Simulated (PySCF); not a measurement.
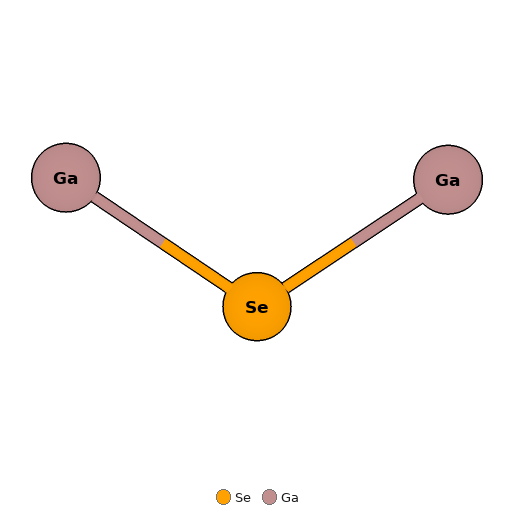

The picture shows a molecular structure as a ball-and-stick model.

Computed geometry: PBE0/def2-TZVP optimisation.

**Count the atoms of each element.**

Ga₂Se, 3 atoms: 2 gallium and 1 selenium.

**How many bonds of each kind are drawn?**

2 Ga–Se. Sticks follow a distance rule.

**Give the symmetry (Schoenflies symbol).**

C2v.

The parts below concern this one geometry. Atoms keep their numbers from picture to picture.

## Dipole moment

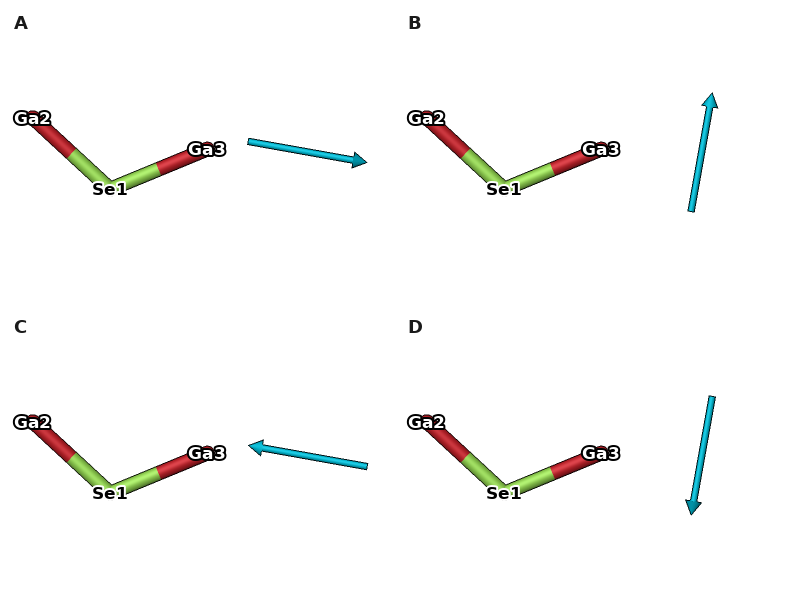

The same molecule four times, each with an arrow. Properties computed with RKS-based PBE0, Se def2-TZVP, Ga def2-TZVP; non-relativistic; density fitting (PySCF 2.14.0).

**Which arrow points along the dipole moment, from the negative to the positive end?**

B. The dipole moment is 1.63 D; it points from the side of Se1 to the side of Ga2, Ga3 (the outermost atoms at the two ends).

## Vibrations

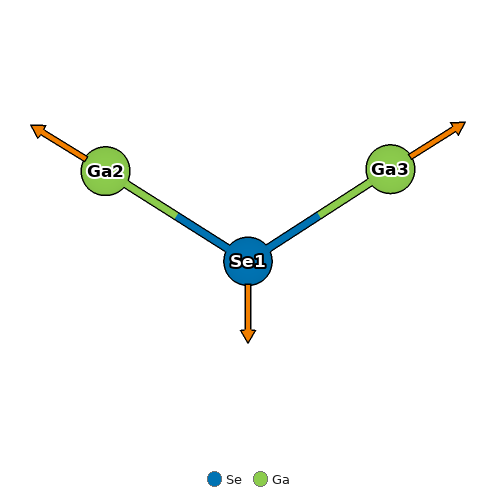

The arrows show one normal mode. Harmonic vibrations computed with RKS-based PBE0, Se def2-TZVP, Ga def2-TZVP; non-relativistic; density fitting (PySCF 2.14.0) at a stationary point of the same level.

**Describe the motion.**

Mostly in-phase stretching of 2 Ga–Se bonds.

**Estimate its harmonic wavenumber.**

232 cm⁻¹, symmetry a1 in C2v, infrared intensity 13 km/mol; it is mode 2 of 3 counted from the lowest.

## Charges

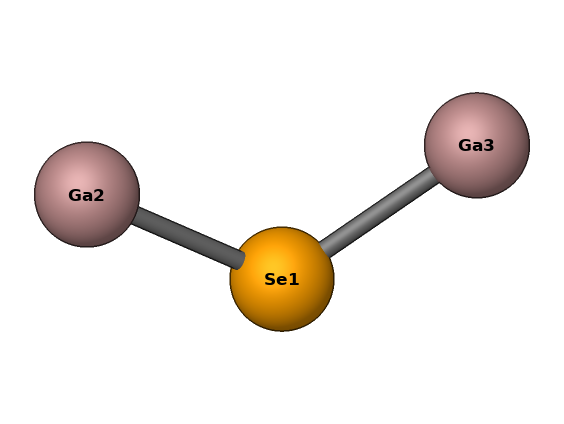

The questions are on atomic polar tensor charges. Level of theory: RKS-based PBE0, Se def2-TZVP, Ga def2-TZVP; non-relativistic; density fitting (PySCF 2.14.0).

Give the atomic polar tensor charges atom by atom.

```csv
atom,value (e)
Se1,−1.12
Ga2,0.56
Ga3,0.56
```

Timing: the PySCF run behind this (3 atoms in its input) took 60 s (wall time) on 4 threads (processor not recorded).
